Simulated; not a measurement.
# SiGe (model cell, started as layered BN type): phonon inputs changed

Which inputs matter for the phonons of SiGe (model cell, started as layered BN type), and which break the run?

Method: DFT PBEsol, scalar-relativistic, plane waves, PAW.

The structure was built from a prototype and need not be the compound's stable phase.

## 1. The structure

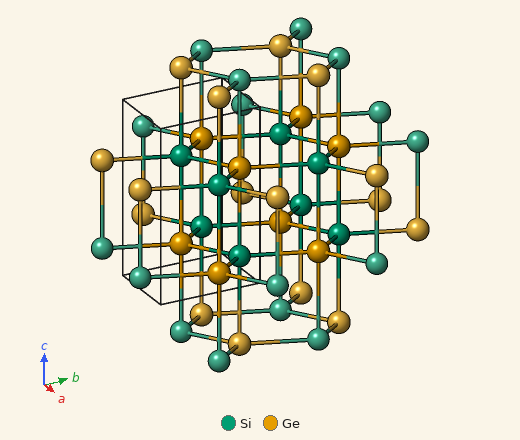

Start, viewed slightly off an axis; silicon teal, germanium orange. 2×2×1 cells are drawn. Some periodic images of atoms are drawn too.

Structure file:

```cif
data_structure
_symmetry_space_group_name_H-M 'P6_3/mmc'
_symmetry_Int_Tables_number 194
_cell_length_a 4.2201
_cell_length_b 4.2201
_cell_length_c 5.3603
_cell_angle_alpha 90.000
_cell_angle_beta 90.000
_cell_angle_gamma 120.000
_cell_volume 82.67
loop_
_atom_site_label
_atom_site_type_symbol
_atom_site_symmetry_multiplicity
_atom_site_Wyckoff_symbol
_atom_site_fract_x
_atom_site_fract_y
_atom_site_fract_z
_atom_site_occupancy
Si1 Si 2 c 0.33333 0.66667 0.25000 1
Ge1 Ge 2 d 0.66667 0.33333 0.25000 1
```

## 2. Modes at Γ

The cell comes from relaxations at this level that are not shown. The zone centre comes first: it holds the modes that light can see, as far as symmetry allows. No field response is asked, since the mesh shows no gap.

Contents of input.yaml:

```yaml
crystal:
  lattice:
    - [4.2200806046, -3.1855e-06, 0.0]
    - [-2.1100375436, 3.6546986023, 0.0]
    - [0.0, 0.0, 5.3603301693]
  atoms:
    - { symbol: Si, position: [0.3333333333, 0.6666666667, 0.25] }
    - { symbol: Si, position: [0.6666666667, 0.3333333333, 0.75] }
    - { symbol: Ge, position: [0.6666666667, 0.3333333333, 0.25] }
    - { symbol: Ge, position: [0.3333333333, 0.6666666667, 0.75] }
kpoints:
  mp_grid: { grid: [12, 12, 8] }
hamiltonian:
  xc: pbesol
scf:
  occupations: { method: methfessel_paxton, width: 0.15 }
output:
  eigenvalues: true
phonons:
  method: dfpt
```

Launch:

```bash
$ dft run input.yaml --threads 4 --pin off --max-ram 7168MiB --backend cpu --events-out ev --progress --plain --runs-dir out
```

Numbers of over 12 decimals in the logs are rounded to 6 here.

Output:

```text
Engine: dft, aarch64-unknown-linux-gnu
Pseudopotentials: kind: paw
Pseudopotential: Si, paw, valence charge 4, recommended cutoff 420 eV (normal), Si.paw
Pseudopotential: Ge, paw, valence charge 14, recommended cutoff 420 eV (normal), Ge.paw
Functional definition: PBEsol
  exchange = pbesol_x
  correlation = pbesol_c
Crystal: 4 atoms, lattice volume = 82.673 Å³
Basis set: ecut = 420 eV, 1595 PW (Γ), exchange–correlation on 60×60×72 points (8 copies of the dense FFT grid, shifted against one another)
Bands: 22, of which v1, the nominal top of the filled ones, is band 18 counted from 1 (17 counted from 0)
Symmetry: 24 space group operations
k-points: 320 of 1152 (irreducible under 2 space group operations, time reversal used)
Non-local potential: Si, projectors of the file, l = 0: 2, l = 1: 2, l = 2: 2
Non-local potential: Ge, projectors of the file, l = 0: 2, l = 1: 2, l = 2: 3, l = 3: 1
PAW form: soft (Blöchl's): semilocal exchange-correlation on the pseudo side does not see the compensation charge
PAW frozen core: Si, regenerated for the run's functional, and the local potential with it (the file was generated under x = pbe(κ = 0.804, μ = 0.219515), c = pbe(β = 0.066725))
PAW frozen core: Ge, regenerated for the run's functional, and the local potential with it (the file was generated under x = pbe(κ = 0.804, μ = 0.219515), c = pbe(β = 0.066725))
PAW one-centre angular grid: Si, 110 points (default); XC on 64 Gauss nodes
PAW one-centre angular grid: Ge, 590 points (default); XC on 64 Gauss nodes
Initial density: superposition of atomic densities (neutral atoms: chi_scale 0, normalization atom), corrected by the library's trained network
Initial wavefunctions: pseudopotential atomic-orbital guess
Functional: x = pbesol(κ = 0.804, μ = 0.123457), c = pbesol(β = 0.046)
SCF iter   1: F=—  HF=-9748.615926 eV  |F-HF|=—  |Δ(HF+E_count)|=         —  Δρ=4.20e-3  dr2=1.78e-2  ethr=1.77e-3  ⟨swp⟩=5.3  Hψ=31984  notcnv=0
preconditioner: auto → LDOS  [metal: Δε(μ)=0.005 eV  Ē_g=18.322 eV  σ=0.150 eV  W_gap=0.03  n_scr=22 (ndim 8)  ℏωp=24.5 eV  f_vac=0.020  D(μ)=1.60/eV (n_scr^D=8)  β→1.0]
SCF iter   2: F=—  HF=-9748.608681 eV  |F-HF|=—  |Δ(HF+E_count)|=   7.25e-3  S|Δr|=    0.00e0  Δρ=1.22e-3  dr2=4.76e-4  ethr=4.94e-5  ⟨swp⟩=2.0  Hψ=12213  notcnv=0
SCF iter   3: F=—  HF=-9748.608965 eV  |F-HF|=—  |Δ(HF+E_count)|=   2.84e-4  S|Δr|=    0.00e0  Δρ=4.26e-4  dr2=8.26e-5  ethr=1.32e-6  ⟨swp⟩=2.0  Hψ=12806  notcnv=0
SCF iter   4: F=—  HF=-9748.608893 eV  |F-HF|=—  |Δ(HF+E_count)|=   7.15e-5  S|Δr|=    0.00e0  Δρ=1.36e-4  dr2=1.36e-5  ethr=2.29e-7  ⟨swp⟩=2.0  Hψ=12808  notcnv=0
SCF iter   5: F=—  HF=-9748.608884 eV  |F-HF|=—  |Δ(HF+E_count)|=   9.12e-6  S|Δr|=    0.00e0  Δρ=5.33e-5  dr2=2.23e-6  ethr=3.77e-8  ⟨swp⟩=2.4  Hψ=11301  notcnv=0
SCF iter   6: F=—  HF=-9748.608883 eV  |F-HF|=—  |Δ(HF+E_count)|=   8.27e-7  S|Δr|=    0.00e0  Δρ=1.15e-5  dr2=8.88e-8  ethr=6.19e-9  ⟨swp⟩=2.0  Hψ=12804  notcnv=0
SCF iter   7: F=—  HF=-9748.608883 eV  |F-HF|=—  |Δ(HF+E_count)|=   6.78e-8  S|Δr|=    0.00e0  Δρ=1.08e-6  dr2=8.21e-10  ethr=2.47e-10  ⟨swp⟩=2.0  Hψ=12806  notcnv=0
SCF iter   8: F=-9748.608883 eV  HF=-9748.608883 eV  |F-HF|=3.64e-12  |Δ(HF+E_count)|=  5.13e-10  S|Δr|=    0.00e0  Δρ=7.39e-8  dr2=3.13e-12  ethr=1.00e-12  ⟨swp⟩=4.8  Hψ=38656  notcnv=0
SCF 1 converged in 8 iterations: F = -9748.608883 eV  dr2 = 3.13e-12
  greatest PAW one-centre occupation: 0.998 electrons in one spin orbital (limit 2), on the Ge atom at site 3 (counted from 0), in its partial waves of l = 2
DFPT response loops at Γ: preconditioner auto → Kerker (q_TF=auto, 2.375 Å⁻¹) (partly filled bands, converged f_vac=0.017); β = 1.00, the filter's whole step (`scf.mixing.beta` (0.50) is not read by the response loops under this deck's `scf.mixing.preconditioner`; to damp them name `kerker` or `kerker_dos`, under which they read `scf.mixing.beta`, and type it under 1.00, their step now; both keys bind the ground state too); Broyden in place of MSR1
SCF converged after 8 iterations
Stability not checked: this state was not tested for a lower state beside it, because cold or Methfessel-Paxton smearing, or corrected tetrahedra, fill the levels in a way that the test cannot read (fill_not_monotonic; see scf.lower_state_search)
Free energy (F): -9748.608883 eV
Harris-Foulkes:  -9748.608883 eV  (|F-HF|=3.64e-12)
Internal energy: -9748.607985 eV  (E = F + TS)
E sigma→0 (E₀):  -9748.608659 eV
Entropy (-TS):   -0.000898 eV (-0.225 meV/atom)
Fermi energy:    7.611085 eV
--- Per-component energies (eV) ---
  E_band       = -295.542508
  E_kinetic    = 302.020486
  E_local      = -5257.874838  (includes V_loc(G=0)·N_el)
  E_nonlocal   = 890.670222
  E_hartree    = 2310.126932
  E_xc         = -259.341026
  E_vxc        = -223.044737  (∫ρ·V_xc dr)
  E_paw        = -4953.559053  (= ΣΔE_a)
  E_vpaw       = -627.568074  (= ΣTr[D̂ρ^β])
  E_aug_tail   = 0.000641  (compensation charges beyond the density's cutoff)
  E_ewald      = -2782.550343
  E_core_change = 1.898994  (= ΣΔE_core)
  E_smearing   = -0.000898  (= −TS)
  E_closure    = -0.000000  (closes the sum)
  Σ components = -9748.608883   (vs F -9748.608883, Δ=0.00e0)
--- Band table (eV; the first three rows and the last of 320) ---
  k-point 0: bands = [... 14 lower, 4.8881, 4.8881, 7.6339, 7.6339, 8.5742, 9.0999, 9.0999, 9.2331]
  k-point 1: bands = [... 14 lower, 4.9568, 4.9568, 7.4510, 7.4510, 7.7225, 9.1713, 9.1713, 10.2197]
  k-point 2: bands = [... 14 lower, 5.1606, 5.1606, 6.7509, 7.0021, 7.0021, 9.3851, 9.3851, 10.7426]
  k-point 319: bands = [... 14 lower, 3.7810, 3.7810, 8.3592, 8.3592, 9.3080, 9.3080, 11.2133, 11.2133]
--- Phonons (Γ-DFPT): 4 representative perturbations + reference, on 320 of 1152 k-points (Σ response iterations 12) ---
  k mesh reduced under 2 symmetry operations, with k and −k counted as one. Each operation leaves every solved perturbation unchanged. A smaller set is not used because it would not reduce the number of displacements times k-points to solve
  ASR residual: 2.169e-5 → 0.000e0 eV/Å²; symmetrization residual: 1.002e-4 eV/Å²
  ASR residual per site (eV/Å²): 1.37e-5 1.37e-5 2.17e-5 2.17e-5
  Γ frequencies (cm⁻¹): 0.00 0.00 0.00 60.80 60.99 60.99 80.13 80.65 350.26 350.26 370.33 370.33
  non-analytic LO–TO correction: not included (Born effective charges unavailable; polar crystals: no LO–TO splitting at Γ)
```

Run time: 62 s. Hardware: 4 threads of Arm Neoverse V2, shared host; peak memory 2.2 GiB.

This step gave:

| Item | Value |
| --- | --- |
| volume per atom | 20.67 Å³ |
| gap on the k-mesh | 0 eV |
| sum-rule residual before enforcement | 2.17e-5 eV/Å² |
| point group | 6/mmm |
| highest optical mode at the zone centre (no LO-TO term) | 370.3 cm⁻¹ |
| lowest optical zone-centre mode | 60.8 cm⁻¹ |

Patterns of degenerate modes are one choice out of their space. The modes at Γ (shares of kinetic energy by element, %):

```tsv
mode	frequency (cm⁻¹)	symmetry	Si %	Ge %
1	0.0	acoustic	28	72
2	0.0	acoustic	28	72
3	0.0	acoustic	28	72
4	60.8	B1g	12	88
5	61.0	E2g	27	73
6	61.0	E2g	27	73
7	80.1	A2u	72	28
8	80.7	B1g	88	12
9	350.3	E1u	72	28
10	350.3	E1u	72	28
11	370.3	E2g	73	27
12	370.3	E2g	73	27
```

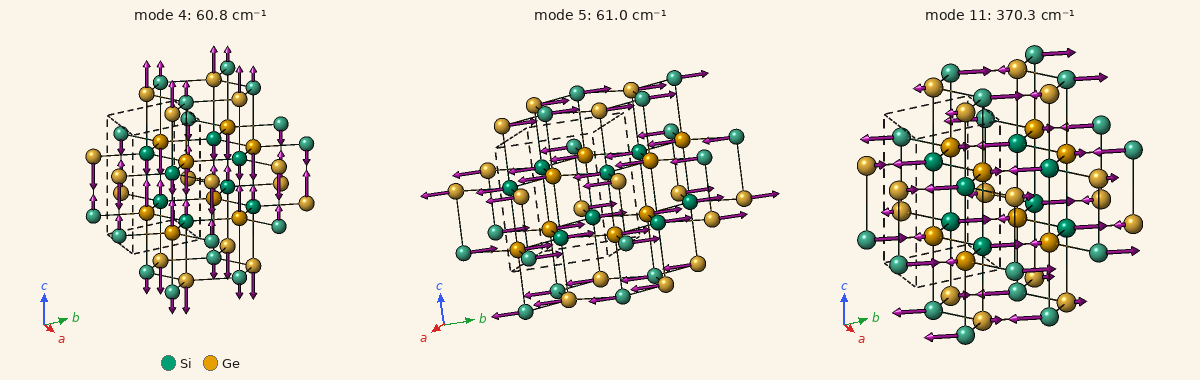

Displacement patterns of modes 4, 5 and 11 at Γ; arrows are exaggerated. 2×2×1 cells are drawn. Some periodic images of atoms are drawn too.

Before it was imposed, the acoustic sum rule was missed by 2.2e-5 eV/Å². Small misses are needed for a sound result but don't prove that mesh and cutoff are converged. The lowest optical mode is real, 60.8 cm⁻¹.

## 3. The dispersion

The mesh has a single point along some directions, so zone-edge points there are not solved. Linear response on a 2×2×1 q mesh gives force constants as far as a supercell of that size would.

input.yaml, as its differences from that of step 2:

```diff
@@ -20 +20,9 @@
   method: dfpt
+  qmesh: [2, 2, 1]
+  temperatures: { t_max: 1000, t_step: 50 }
+  qpath:
+    path:
+      - [[0.0, 0.0, 0.0], [0.5, 0.0, 0.0], [0.33333333, 0.33333333, 0.0], [0.0, 0.0, 0.0], [0.0, 0.0, 0.5], [0.5, 0.0, 0.5], [0.33333333, 0.33333333, 0.5], [0.0, 0.0, 0.5]]
+      - [[0.5, 0.0, 0.5], [0.5, 0.0, 0.0]]
+      - [[0.33333333, 0.33333333, 0.5], [0.33333333, 0.33333333, 0.0]]
+    npoints: 10
```

Output:

```text
[...]
Crystal: 4 atoms, lattice volume = 82.673 Å³
Basis set: ecut = 420 eV, 1595 PW (Γ), exchange–correlation on 60×60×72 points (8 copies of the dense FFT grid, shifted against one another)
Bands: 22, of which v1, the nominal top of the filled ones, is band 18 counted from 1 (17 counted from 0)
Symmetry: 24 space group operations
k-points: 95 of 1152
[...]
SCF iter   1: F=—  HF=-9748.615923 eV  |F-HF|=—  |Δ(HF+E_count)|=         —  Δρ=4.20e-3  dr2=1.78e-2  ethr=1.77e-3  ⟨swp⟩=5.3  Hψ=9487  notcnv=0
[...]
SCF iter   8: F=-9748.608883 eV  HF=-9748.608883 eV  |F-HF|=7.28e-12  |Δ(HF+E_count)|=  5.73e-10  S|Δr|=    0.00e0  Δρ=7.79e-8  dr2=3.36e-12  ethr=1.00e-12  ⟨swp⟩=4.7  Hψ=11532  notcnv=0
SCF 1 converged in 8 iterations: F = -9748.608883 eV  dr2 = 3.36e-12
[...]
phonons: the bands overlap, so this run is a metal and interpolates without the dipole-dipole term. If the crystal is really an insulator or semiconductor, its LO-TO splitting is missing
NSCF: frozen V_eff on 95 k-points
[...]
DFPT response loops at q = (0, 0, 0) (fractional): preconditioner auto → Kerker (q_TF=auto, 2.375 Å⁻¹) (partly filled bands, converged f_vac=0.017); β = 1.00, the filter's whole step (`scf.mixing.beta` (0.50) is not read by the response loops under this deck's `scf.mixing.preconditioner`; to damp them name `kerker` or `kerker_dos`, under which they read `scf.mixing.beta`, and type it under 1.00, their step now; both keys bind the ground state too); Broyden in place of MSR1
[...]
SCF converged after 8 iterations
[...]
Free energy (F): -9748.608883 eV
[...]
Internal energy: -9748.607985 eV  (E = F + TS)
E sigma→0 (E₀):  -9748.608659 eV
Entropy (-TS):   -0.000898 eV (-0.225 meV/atom)
Fermi energy:    7.611085 eV
[...]
--- Band table (eV; the first three rows and the last of 95) ---
  k-point 0: bands = [... 14 lower, 4.8881, 4.8881, 7.6339, 7.6339, 8.5742, 9.0999, 9.0999, 9.2331]
  k-point 1: bands = [... 14 lower, 4.9568, 4.9568, 7.4510, 7.4510, 7.7225, 9.1713, 9.1713, 10.2197]
  k-point 2: bands = [... 14 lower, 5.1606, 5.1606, 6.7509, 7.0021, 7.0021, 9.3851, 9.3851, 10.7426]
  k-point 94: bands = [... 14 lower, 3.3724, 3.3724, 8.9992, 8.9992, 9.1722, 9.1722, 11.8920, 11.8920]
--- Phonons (Γ-DFPT): 4 representative perturbations + reference (Σ response iterations 12) ---
  ASR residual: 4.045e-5 → 0.000e0 eV/Å²; symmetrization residual: 3.175e-6 eV/Å²
  ASR residual per site (eV/Å²): 1.30e-5 1.30e-5 4.05e-5 4.05e-5
[...]
--- Phonons (arbitrary-q DFPT): 2 irreducible q on the 2×2×1 mesh ---
  q = [0.0000, 0.0000, 0.0000] (star 1, of the zone-centre solve; hermiticity 6.47e-7, symmetrization 5.27e-8): -0.00 0.00 0.00 60.80 60.99 60.99 80.13 80.65 350.25 350.25 370.33 370.33
  q = [0.0000, -0.5000, 0.0000] (star 3, 6 solved perturbations in 1910 linear systems a pass and spin channel, the states on 370 of 1152 k-point pairs; hermiticity 9.23e-7, symmetrization 3.21e-7): 40.07 61.48 64.97 76.76 95.12 96.74 171.91 183.28 274.21 294.56 324.23 343.02
  sum rule: each row above includes the acoustic sum rule's correction from the zone centre's row sums; it moved no ω² by more than (0.39 cm⁻¹)²
  mesh force constants: q→R imaginary residual 1.97e-17; ASR residual 4.045e-5 → 0.000e0 eV/Å²; symmetrization residual 8.882e-15 eV/Å²
  interpolated dispersion: 93 rows × 12 modes
  density of states and harmonic sums: on the 18×18×12 q-mesh, interpolated from the force constants of a 2×2×1 supercell (no non-analytic term)
  largest difference from the sums on the solved wave vectors: F 1.66e-1 eV, S 2.31e-4 and C_V 6.46e-5 eV/K
  zero-point energy: 0.124085 eV/cell   skipped modes (ω ≤ 0): 3   left out of the sums: 6.43e-5 of the cell's modes: C_V's classical limit lies that fraction below 3 k_B per atom; for a crystal, a wire or a layer, F and S can be off by more, and a phonons.interpolated_qmesh denser along its periods is the remedy for the sampling
```

The job ended after 2.1 min (4 threads; peak memory 1.8 GiB).

This step gave:

| Quantity | Value |
| --- | --- |
| sum-rule residual before enforcement | 4.05e-5 eV/Å² |
| lowest mode on the q mesh (acoustic modes at Γ apart) | 40.07 cm⁻¹ |
| highest frequency at a solved wavevector (no LO-TO term at Γ) | 370.3 cm⁻¹ |

Frequencies (cm⁻¹) solved at each irreducible wavevector; negative means imaginary. Frequencies by wavevector, by row:

```tsv
q in reciprocal lattice units	star	mode 1	mode 2	mode 3	mode 4	mode 10	mode 11	mode 12
0 0 0	1	0	0	0	60.8	350.2	370.3	370.3
0 -0.5 0	3	40.1	61.5	65	76.8	294.6	324.2	343
```

Symmetry leaves 2 wavevectors to solve. The lowest mode among them, the acoustic zeros apart, lies at q = (0, -0.5, 0) and is real, 40.1 cm⁻¹.

## 4. Test: Fermi-Dirac smearing 1 eV

The change under test: Fermi-Dirac smearing 1 eV. Smearing changes how the states near the Fermi level or the gap screen a displacement. Against the base run the input also has a cap on SCF iterations.

input.yaml, as its differences from that of step 3:

```diff
@@ -15,3 +15,4 @@
 scf:
-  occupations: { method: methfessel_paxton, width: 0.15 }
+  occupations: { method: fermi_dirac, width: 1.0 }
+  max_iter: 90
 output:
```

Output:

```text
band count auto-derived: 35 (N_el = 36.0; filled up to band 18; 22 by the electrons, moments and atoms)
Engine: dft, aarch64-unknown-linux-gnu
Pseudopotentials: kind: paw
Pseudopotential: Si, paw, valence charge 4, recommended cutoff 420 eV (normal), Si.paw
Pseudopotential: Ge, paw, valence charge 14, recommended cutoff 420 eV (normal), Ge.paw
Functional definition: PBEsol
  exchange = pbesol_x
  correlation = pbesol_c
Crystal: 4 atoms, lattice volume = 82.673 Å³
Basis set: ecut = 420 eV, 1595 PW (Γ), exchange–correlation on 60×60×72 points (8 copies of the dense FFT grid, shifted against one another)
Bands: 35, of which v1, the nominal top of the filled ones, is band 18 counted from 1 (17 counted from 0)
Symmetry: 24 space group operations
k-points: 95 of 1152
Non-local potential: Si, projectors of the file, l = 0: 2, l = 1: 2, l = 2: 2
Non-local potential: Ge, projectors of the file, l = 0: 2, l = 1: 2, l = 2: 3, l = 3: 1
PAW form: soft (Blöchl's): semilocal exchange-correlation on the pseudo side does not see the compensation charge
PAW frozen core: Si, regenerated for the run's functional, and the local potential with it (the file was generated under x = pbe(κ = 0.804, μ = 0.219515), c = pbe(β = 0.066725))
PAW frozen core: Ge, regenerated for the run's functional, and the local potential with it (the file was generated under x = pbe(κ = 0.804, μ = 0.219515), c = pbe(β = 0.066725))
PAW one-centre angular grid: Si, 110 points (default); XC on 64 Gauss nodes
PAW one-centre angular grid: Ge, 590 points (default); XC on 64 Gauss nodes
Initial density: superposition of atomic densities (neutral atoms: chi_scale 0, normalization atom), corrected by the library's trained network
Initial wavefunctions: pseudopotential atomic-orbital guess
Functional: x = pbesol(κ = 0.804, μ = 0.123457), c = pbesol(β = 0.046)
SCF iter   1: F=—  HF=-9751.441991 eV  |F-HF|=—  |Δ(HF+E_count)|=         —  Δρ=3.65e-3  dr2=1.70e-2  ethr=1.77e-3  ⟨swp⟩=6.3  Hψ=15049  notcnv=0
preconditioner: auto → LDOS  [metal: Δε(μ)=0.066 eV  Ē_g=23.690 eV  σ=1.000 eV  W_gap=0.02  n_scr=22 (ndim 8)  ℏωp=24.5 eV  f_vac=0.020  D(μ)=1.72/eV (n_scr^D=8)  β→1.0]
SCF iter   2: F=—  HF=-9751.437956 eV  |F-HF|=—  |Δ(HF+E_count)|=   4.03e-3  Δρ=1.40e-3  dr2=9.72e-4  ethr=4.74e-5  ⟨swp⟩=2.5  Hψ=5493  notcnv=0
SCF iter   3: F=—  HF=-9751.438296 eV  |F-HF|=—  |Δ(HF+E_count)|=   3.39e-4  Δρ=7.84e-4  dr2=3.31e-4  ethr=2.70e-6  ⟨swp⟩=2.0  Hψ=5230  notcnv=0
SCF iter   4: F=—  HF=-9751.437862 eV  |F-HF|=—  |Δ(HF+E_count)|=   4.34e-4  Δρ=1.65e-4  dr2=2.04e-5  ethr=9.20e-7  ⟨swp⟩=2.0  Hψ=5120  notcnv=0
SCF iter   5: F=—  HF=-9751.437861 eV  |F-HF|=—  |Δ(HF+E_count)|=   1.22e-6  Δρ=1.93e-5  dr2=3.75e-7  ethr=5.66e-8  ⟨swp⟩=2.0  Hψ=5220  notcnv=0
SCF iter   6: F=—  HF=-9751.437862 eV  |F-HF|=—  |Δ(HF+E_count)|=   7.27e-7  Δρ=3.64e-6  dr2=9.23e-9  ethr=1.04e-9  ⟨swp⟩=2.3  Hψ=4707  notcnv=0
SCF iter   7: F=—  HF=-9751.437862 eV  |F-HF|=—  |Δ(HF+E_count)|=   3.84e-9  Δρ=4.70e-7  dr2=8.27e-11  ethr=2.56e-11  ⟨swp⟩=2.0  Hψ=5386  notcnv=0
SCF iter   8: F=-9751.437862 eV  HF=-9751.437862 eV  |F-HF|=5.46e-12  |Δ(HF+E_count)|=  5.46e-11  Δρ=2.38e-8  dr2=2.73e-13  ethr=1.00e-12  ⟨swp⟩=6.3  Hψ=14436  notcnv=0
SCF 1 converged in 8 iterations: F = -9751.437862 eV  dr2 = 2.73e-13
[...]
phonons: the bands overlap, so this run is a metal and interpolates without the dipole-dipole term. If the crystal is really an insulator or semiconductor, its LO-TO splitting is missing
NSCF: frozen V_eff on 95 k-points
WARN: eigensolver did not converge in 2 slots of this pass, the one above among them; of largest residual over every band (k=33): 1 band(s) unlocked (lowest unlocked band 34, counted from 0; max residual 2.45e-5 eV among the unlocked bands, 2.45e-5 eV over every band); of lowest unlocked band (k=33): band 34
NSCF: frozen V_eff on 370 k-points
DFPT response loops at q = (0, 0, 0) (fractional): preconditioner auto → Kerker (q_TF=auto, 2.375 Å⁻¹) (partly filled bands, converged f_vac=0.012); β = 1.00, the filter's whole step (`scf.mixing.beta` (0.50) is not read by the response loops under this deck's `scf.mixing.preconditioner`; to damp them name `kerker` or `kerker_dos`, under which they read `scf.mixing.beta`, and type it under 1.00, their step now; both keys bind the ground state too); Broyden in place of MSR1
```

The job ended after 60 s (4 threads; peak memory 2 GiB).

The run was cut off at the time limit after its SCF cycle had converged; no result of it is taken.

The program's message: “Warning: RAYON”

The fault put into the input: a smearing of electronvolts.

[end of part 1 of 2]

[Logs are printed without paths, hosts, clocks, repeated set-up lines and the standing remarks that a program may print on its own settings, such as how far it seeks lower states.]

[Hosts, paths, dates, database ids (printed as entryN), source tags and the programs' standing remarks are cut or masked in the printed files.]
